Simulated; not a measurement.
# EuI2 (fluorite): the equilibrium volume, part 2 of 2

At what volume is EuI2 (fluorite) free of pressure? This structure was made by substitution into a known type, so it needn't be the compound's stable form.

DFT PBE+U (U_eff = 6 eV on Eu 4f), scalar-relativistic, plane waves, PAW. Earlier steps stand in the parts before.

## (4) Next volume: 42.879 Å³/atom

input.yaml

```yaml
crystal:
  lattice:
    - [0.0, 4.0066159348, 4.0066159348]
    - [4.0066159348, 0.0, 4.0066159348]
    - [4.0066159348, 4.0066159348, 0.0]
  atoms:
    - { symbol: Eu, position: [0.0, 0.0, 0.0], spin: 7.66 }
    - { symbol: I, position: [0.25, 0.25, 0.25] }
    - { symbol: I, position: [0.75, 0.75, 0.75] }
basis:
  ecutwfc: 420
  ecutrho_ratio: 4
kpoints:
  mp_grid: { grid: [6, 6, 6] }
hamiltonian:
  xc: pbe
  hubbard:
    sites:
      - { species: Eu, l: f, u_eff: 6.0, starting_ns: start.occupation_matrices }
    ns_hold: { iters: 6 }
scf:
  occupations: { method: gaussian, width: 0.05 }
  lower_state_search: "off"
output:
  forces: true
  stress: true
  eigenvalues: true
  populations: true
  hubbard: { sites: [{ species: Eu, l: f }] }
magnetization:
  spin_polarized: true
```

start.occupation_matrices holds the open shells' occupation matrices from the neighbouring geometry.

Launch:

```
> dft run input.yaml --threads 2 --pin off --max-ram 2662MiB --backend cpu --events-out ev --progress --plain --runs-dir out
```

The log of the run:

```text
Warning: RAYON_NUM_THREADS=2 ignored (pool sized by the plan → 2); use --threads N
Eu: projections on atomic orbitals take those of the free atom [Kr 4d10] 4f7 5s2 5p6 5d0 6s2, of charge +0.00 (hamiltonian.pseudopotentials.projection_atoms); the dataset's partial waves leave at most 1.0e-3 of an orbital's norm unspanned inside its sphere
I: projections on atomic orbitals take those of the free atom [Kr] 4d10 5s2 5p5, of charge +0.00 (hamiltonian.pseudopotentials.projection_atoms); the dataset's partial waves leave at most 9.4e-6 of an orbital's norm unspanned inside its sphere
hamiltonian.hubbard.sites[].starting_ns: atoms 0 take their starting occupation matrices from start.occupation_matrices, whose run converged (SHA-256 )
Engine: dft, aarch64-unknown-linux-gnu
Pseudopotentials: kind: paw
Pseudopotential: Eu, paw, valence charge 17, recommended cutoff 420 eV (normal), Eu.paw
Pseudopotential: I, paw, valence charge 17, recommended cutoff 420 eV (normal), I.paw
Functional definition: PBE
  parameter kappa = 0.804
  parameter beta = 0.06672455060314922
  exchange = pbe_x(kappa = kappa, mu = beta*pi^2/3)
  correlation = pbe_c(beta = beta)
Crystal: 3 atoms, lattice volume = 128.636 Å³
Basis set: ecut = 420 eV, 2565 PW (Γ), exchange–correlation on 80×80×80 points (8 copies of the dense FFT grid, shifted against one another)
Bands: 36, of which v1, the nominal top of the filled ones, is band 26 counted from 1 (25 counted from 0)
Symmetry: 48 space group operations
Space group: Fm-3m (ITA 225), of the structure as read, at distance tolerance 5.0e-5 Å
Magnetic group: BNS 225.116 (UNI 1618), of the structure as read, at distance tolerance 5.0e-5 Å
k-points: 16 of 216
Non-local potential: Eu, projectors of the file, l = 0: 3, l = 1: 2, l = 2: 2, l = 3: 3
Non-local potential: I, projectors of the file, l = 0: 2, l = 1: 2, l = 2: 2, l = 3: 2
PAW form: soft (Blöchl's): semilocal exchange-correlation on the pseudo side does not see the compensation charge
PAW one-centre angular grid: Eu, 590 points (default); XC on 64 Gauss nodes
PAW one-centre angular grid: I, 590 points (default); XC on 64 Gauss nodes
Initial density: superposition of atomic densities (chi_scale 0.1, normalization cell)
Starting moments: Σ|m| = 7.66 μB on 1 of 3 sites
Initial wavefunctions: pseudopotential atomic-orbital guess
Functional: x = pbe(κ = 0.804, μ = 0.2195149727645171), c = pbe(β = 0.06672455060314922)
SCF iter   1: F=—  HF=-23795.082689 eV  |F-HF|=—  |Δ(HF+E_count)|=         —  Δρ=1.73e-1 (↑1.73e-1 ↓1.27e-1)  dr2=2.82e0  dr2_m=2.65e1  M=7.000 μB ∫|m|=7.424 μB  β_m=1.00  ethr=3.10e-3  ⟨swp⟩=6.9  Hψ=4951  notcnv=0
preconditioner: auto → Resta (q_TF=auto, 2.338 Å⁻¹)  ε∞=3.5  [insulator: Δε(μ)=2.158 eV  Ē_g=10.535 eV  σ=0.050 eV  W_gap=1.00  n_scr=26 (ndim 8)  ℏωp=16.7 eV  f_vac=0.100  D(μ)=0.00/eV (n_scr^D=0)  ε∞_Penn≈3.5]
spin=Collinear: Resta preconditioning applied to the charge; magnetization (m = ρ↑ − ρ↓) channel mixes plain (no charge-response kernel on spin).
SCF iter   2: F=—  HF=-23789.232560 eV  |F-HF|=—  |Δ(HF+E_count)|=    5.85e0  Δρ=3.28e-2 (↑3.28e-2 ↓1.32e-2)  dr2=6.68e-1  dr2_m=5.66e-1  M=7.000 μB ∫|m|=7.227 μB  β_m=1.00  ethr=3.10e-3  ⟨swp⟩=3.5  Hψ=2673  notcnv=0  defer=68
SCF iter   3: F=—  HF=-23791.690287 eV  |F-HF|=—  |Δ(HF+E_count)|=    2.46e0  Δρ=7.03e-3 (↑7.03e-3 ↓3.12e-3)  dr2=1.20e-1  dr2_m=9.58e-3  M=7.000 μB ∫|m|=7.169 μB  β_m=1.00  ethr=1.31e-3  ⟨swp⟩=3.7  Hψ=2897  notcnv=0  defer=104
SCF iter   4: F=—  HF=-23794.061792 eV  |F-HF|=—  |Δ(HF+E_count)|=    2.37e0  Δρ=5.11e-3 (↑5.11e-3 ↓1.42e-3)  dr2=2.05e-2  dr2_m=9.86e-3  M=7.000 μB ∫|m|=7.152 μB  β_m=0.30  ethr=2.36e-4  ⟨swp⟩=3.8  Hψ=2215  notcnv=0  defer=104
SCF iter   5: F=—  HF=-23795.654354 eV  |F-HF|=—  |Δ(HF+E_count)|=    1.59e0  Δρ=3.19e-3 (↑1.72e-3 ↓3.19e-3)  dr2=3.87e-3  dr2_m=6.53e-3  M=7.000 μB ∫|m|=7.149 μB  β_m=0.30  ethr=4.03e-5  ⟨swp⟩=2.7  Hψ=2153  notcnv=0  defer=105
Mixer restart at iter 5: flushing history
spin-set hold released at iteration 5 (site moments contracting): the magnetisation degrees of freedom join the quasi-Newton model from the next iteration; the mixer history was flushed
SCF iter   6: F=—  HF=-23796.250365 eV  |F-HF|=—  |Δ(HF+E_count)|=   5.96e-1  Δρ=3.34e-3 (↑2.26e-3 ↓3.34e-3)  dr2=2.21e-3  dr2_m=8.84e-3  M=7.000 μB ∫|m|=7.144 μB  β_m=0.62  ethr=7.59e-6  ⟨swp⟩=2.5  Hψ=2233  notcnv=0  defer=105
SCF iter   7: F=—  HF=-23796.936434 eV  |F-HF|=—  |Δ(HF+E_count)|=   6.86e-1  Δρ=1.37e-3 (↑1.37e-3 ↓1.17e-3)  dr2=3.06e-4  dr2_m=1.88e-3  M=7.000 μB ∫|m|=7.138 μB  β_m=0.62  ethr=4.34e-6  ⟨swp⟩=3.5  Hψ=2260  notcnv=0  defer=105
Mixer restart at iter 7: flushing history
SCF iter   8: F=—  HF=-23796.939162 eV  |F-HF|=—  |Δ(HF+E_count)|=         —  Δρ=4.22e-4 (↑4.22e-4 ↓3.12e-4)  dr2=1.04e-4  dr2_m=1.51e-4  M=7.000 μB ∫|m|=7.138 μB  β_m=0.62  ethr=6.01e-7  ⟨swp⟩=2.0  Hψ=1565  notcnv=0  defer=104
SCF iter   9: F=—  HF=-23796.939321 eV  |F-HF|=—  |Δ(HF+E_count)|=   1.59e-4  Δρ=1.51e-4 (↑1.51e-4 ↓1.45e-4)  dr2=4.45e-5  dr2_m=2.27e-5  M=7.000 μB ∫|m|=7.139 μB  β_m=0.81  ethr=2.04e-7  ⟨swp⟩=2.0  Hψ=1362  notcnv=0  defer=104
SCF iter  10: F=—  HF=-23796.939427 eV  |F-HF|=—  |Δ(HF+E_count)|=   1.06e-4  Δρ=6.48e-5 (↑6.48e-5 ↓2.16e-5)  dr2=1.20e-5  dr2_m=1.05e-6  M=7.000 μB ∫|m|=7.139 μB  β_m=0.72  ethr=8.73e-8  ⟨swp⟩=2.0  Hψ=1601  notcnv=0  defer=104
SCF iter  11: F=—  HF=-23796.939436 eV  |F-HF|=—  |Δ(HF+E_count)|=   9.20e-6  Δρ=2.80e-5 (↑2.80e-5 ↓1.55e-5)  dr2=4.23e-6  dr2_m=2.68e-7  M=7.000 μB ∫|m|=7.139 μB  β_m=0.86  ethr=2.36e-8  ⟨swp⟩=2.0  Hψ=1521  notcnv=0  defer=104
SCF iter  12: F=—  HF=-23796.939446 eV  |F-HF|=—  |Δ(HF+E_count)|=   9.22e-6  Δρ=5.84e-6 (↑5.84e-6 ↓3.08e-6)  dr2=1.52e-7  dr2_m=1.37e-8  M=7.000 μB ∫|m|=7.139 μB  β_m=0.93  ethr=8.29e-9  ⟨swp⟩=2.0  Hψ=1395  notcnv=0  defer=104
SCF iter  13: F=-23796.939446 eV  HF=-23796.939446 eV  |F-HF|=5.74e-9  |Δ(HF+E_count)|=   3.58e-7  Δρ=9.22e-7 (↑9.22e-7 ↓5.37e-7)  dr2=2.03e-9  dr2_m=4.04e-10  M=7.000 μB ∫|m|=7.139 μB  ethr=1.96e-10  ⟨swp⟩=15.0  Hψ=6150  notcnv=0
SCF 1 converged in 13 iterations: F = -23796.939446 eV  dr2 = 2.03e-9
SCF converged after 13 iterations
Magnetization: 7.0000 μB (29.0000 up, 22.0000 down)
Absolute magnetization: 7.1391 μB (∫|ρ↑−ρ↓|, with the PAW one-centre terms)
Spin contamination: 0.0083 ħ² per cell (⟨S²⟩ above its minimum at these occupations)
Per-site moments (μB) at R_I (Å): [(6.966575025066653, 1.4313053628820382), (-0.029160233863154278, 1.4313053628820387), (-0.02916023386315502, 1.4313053628820382)]
Free energy (F): -23796.939446 eV
Harris-Foulkes:  -23796.939446 eV  (|F-HF|=5.74e-9)
Internal energy: -23796.939446 eV  (E = F + TS)
E sigma→0 (E₀):  -23796.939446 eV
Fermi energy:    7.091438 eV
--- Per-component energies (eV) ---
  E_band       = -843.649003
  E_kinetic    = 724.177926
  E_local      = -6463.670556  (includes V_loc(G=0)·N_el)
  E_nonlocal   = 303.986624
  E_hartree    = 3067.864562
  E_xc         = -431.324839
  E_vxc        = -457.424489  (∫ρ·V_xc dr)
  E_hubbard    = 0.039351  (on-site DFT+U / exact-exchange correction)
  E_vhub       = -20.937502  (the Hubbard potential's part of the band-sum identity)
  E_paw        = -16027.574986  (= ΣΔE_a)
  E_vpaw       = -1065.509842  (= ΣTr[D̂ρ^β])
  E_aug_tail   = -0.000019  (compensation charges beyond the density's cutoff)
  E_ewald      = -4970.437508
  E_smearing   = -0.000000  (= −TS)
  E_closure    = 0.000000  (closes the sum)
  Σ components = -23796.939446   (vs F -23796.939446, Δ=0.00e0)
--- Specified on-site occupations, and those of the state reported ---
  electrons in the specified blocks: 7.0054 specified, 7.0054 found
  site 0 (l=f) ↓: largest change of an orbital's occupation 0.0000; electrons 0.0092 specified, 0.0093 found; spectral distance 0.0000
  site 0 (l=f) ↑: largest change of an orbital's occupation 0.0000; electrons 6.9962 specified, 6.9961 found; spectral distance 0.0000
--- Forces (eV/Å), atoms counted from 1 ---
  atom   1  Eu    -0.00000000     0.00000000     0.00000000
  atom   2  I      0.00000000    -0.00000000     0.00000000
  atom   3  I      0.00000000    -0.00000000     0.00000000
  max |Σ_I F_I| component: 3.47e-18 eV/Å
--- Stress (GPa, compression-positive) ---
       -0.004553       0.000000       0.000000
       -0.000000      -0.004553       0.000000
       -0.000000      -0.000000      -0.004553
  P = ⅓ Tr σ = -0.0046 GPa (-0.046 kbar)
--- Band table (eV; the first three rows and the last of 32) ---
  k-point 0 ↑: bands = ["-38.1236", "-38.1236", "-38.1236", "-38.1230", "-38.1230", "-38.1230", "-38.1227", "-38.1227", "-38.1205", "-38.1205", "-34.1963", "-13.0338", "-13.0338", "-13.0338", "-6.2641", "-5.3608", "3.1397", "3.1397", "3.1397", "4.1816", "4.1816", "4.1816", "4.3680", "4.3680", "4.3680", "4.4043", "5.2743", "5.2743", "5.2743", "8.8003", "8.9471", "8.9471", "11.0558", "11.0558", "11.0558", "11.6538"]
  k-point 1 ↑: bands = ["-38.1236", "-38.1236", "-38.1236", "-38.1231", "-38.1231", "-38.1231", "-38.1225", "-38.1225", "-38.1207", "-38.1207", "-34.1963", "-13.0392", "-13.0343", "-13.0343", "-6.1905", "-5.4237", "3.2232", "3.2232", "3.2701", "4.1349", "4.1709", "4.1709", "4.3683", "4.3734", "4.3734", "4.4314", "4.8946", "5.0749", "5.0749", "9.1623", "9.1623", "9.4495", "10.2556", "10.9654", "10.9654", "11.9715"]
  k-point 2 ↑: bands = ["-38.1235", "-38.1235", "-38.1235", "-38.1232", "-38.1232", "-38.1232", "-38.1222", "-38.1222", "-38.1211", "-38.1211", "-34.1961", "-13.0500", "-13.0355", "-13.0355", "-6.0078", "-5.5797", "3.4537", "3.4537", "3.5028", "3.9021", "4.0830", "4.0830", "4.3687", "4.3702", "4.3702", "4.4050", "4.5792", "4.7511", "4.7511", "9.3685", "9.3685", "9.8319", "10.6371", "11.0844", "11.0844", "12.1356"]
  k-point 15 ↓: bands = ["-38.1286", "-38.1284", "-38.1283", "-38.1283", "-38.1282", "-38.1280", "-38.1276", "-38.1273", "-38.1264", "-38.1260", "-31.0348", "-10.7200", "-10.6970", "-10.6856", "-5.7866", "-5.7161", "2.5478", "3.0337", "3.6194", "4.5050", "5.1320", "5.4837", "9.3670", "10.4293", "10.5280", "10.7305", "11.3404", "12.1032", "12.6869", "13.3231", "13.4107", "13.8590", "14.6001", "14.9601", "15.0086", "15.0366"]
Occupation matrices written to <dir>
--- Löwdin populations: 3 sites ---
  site symbol       q [e]    m [muB]
     0     Eu     16.5653     7.0669
     1      I     17.1857    -0.0375
     2      I     17.1857    -0.0375
  spilling = 0.001242 (of n_electrons = 51.000000)
--- Occupation matrices: 1 shell (run DFT+U table (all-electron-ortho-atomic); ε = 3.27e-5) ---
  Eu0 f_4F: site group Oh (m-3m)
  Eu0 f_4F up     Tr n = 6.9961  λ = 0.999 0.999 0.999 0.999 0.999 0.999 0.999  [xyz 1.00 (A2u 1.00) A2u(1.00) | 3× z3 0.33 (T1u 1.00) T1u(1.00) | 3× z(x2-y2) 0.33 (T2u 1.00) T2u(1.00)]
  Eu0 f_4F dn     Tr n = 0.0093  λ = 0.001 0.001 0.001 0.001 0.001 0.001 0.004  [3× z(x2-y2) 0.33 (T2u 1.00) T2u(1.00) | 3× z3 0.33 (T1u 1.00) T1u(1.00) | xyz 1.00 (A2u 1.00) A2u(1.00)]
  specified occupation → Eu0 f_4F up: matrix, ‖Δ‖_F = 0.0000, Tr Δ = +0.0000, displaced = 0.0000, d_λ = 0.0000; orbital distance = 0.0000
  specified occupation → Eu0 f_4F dn: matrix, ‖Δ‖_F = 0.0000, Tr Δ = -0.0001, displaced = 0.0000, d_λ = 0.0000; orbital distance = 0.0000
  Tr n, λ and their labels are of the run-group-symmetrised matrices; stabiliser: 48 of 96 elements of G0×{1,Θ} (closed), max defect 3.9e-15 at τ = 6.9e-6
```

Wall time 9.6 s (2 threads of Arm Neoverse V1, shared host); peak memory 0.52 GiB.

Result: volume 42.879 Å³/atom, pressure 0.00 GPa, gap on the mesh 2.57 eV, moments in the atoms' spheres Eu 6.97 μB.

## (5) The volume search in one table

```
step  level   mesh  relaxed  volume (Å³/atom)  pressure (GPa)
   2  PBE+U  3×3×3  nothing            43.051           -0.08
   3  PBE+U  6×6×6  nothing            43.051           -0.09
   4  PBE+U  6×6×6  nothing            42.879            0.00
```

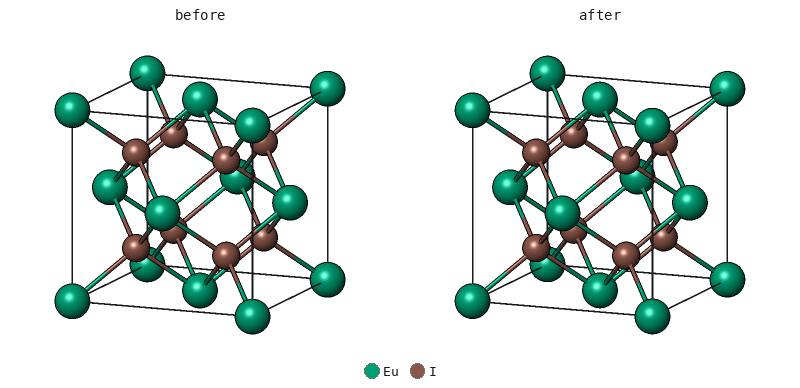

The structure before (left) and after (right), at one scale. Drawn in the start's conventional cell.

How the cell compares, before and after:

| cell as typed | before | after | change |
| --- | --- | --- | --- |
| a (Å) | 5.674 | 5.666 | -0.1 % |
| b (Å) | 5.674 | 5.666 | -0.1 % |
| c (Å) | 5.674 | 5.666 | -0.1 % |
| volume (Å³/atom) | 43.051 | 42.879 | -0.4 % |
| shortest distance (Å) | 3.474 | 3.470 | -0.1 % |
| space group | Fm-3m | Fm-3m | same |

## (6) Results

The summary covers parts 1 to 2. Changes of volume or cell count from the first structure of part 1.

```
               quantity                                                                      value
                 volume                                                             42.879 Å³/atom
               pressure                                                                   0.00 GPa
      conventional cell  a = 8.013 Å, b = 8.013 Å, c = 8.013 Å, α = 90.00°, β = 90.00°, γ = 90.00°
        gap on the mesh                                                                    2.57 eV
spin moments in spheres                                                                 Eu 6.97 μB
```

**Reading.** From the first run shown, the volume went from 43.05 to 42.88 Å³/atom (-0.4 %) in 3 runs, where the pressure is zero within 0.01 GPa. With a Hubbard U or exact exchange the result depends on the state in which the open shell ends, and a lower one can't be excluded. Spin–orbit coupling is left out, though the cell holds Eu; it splits the 4f levels.
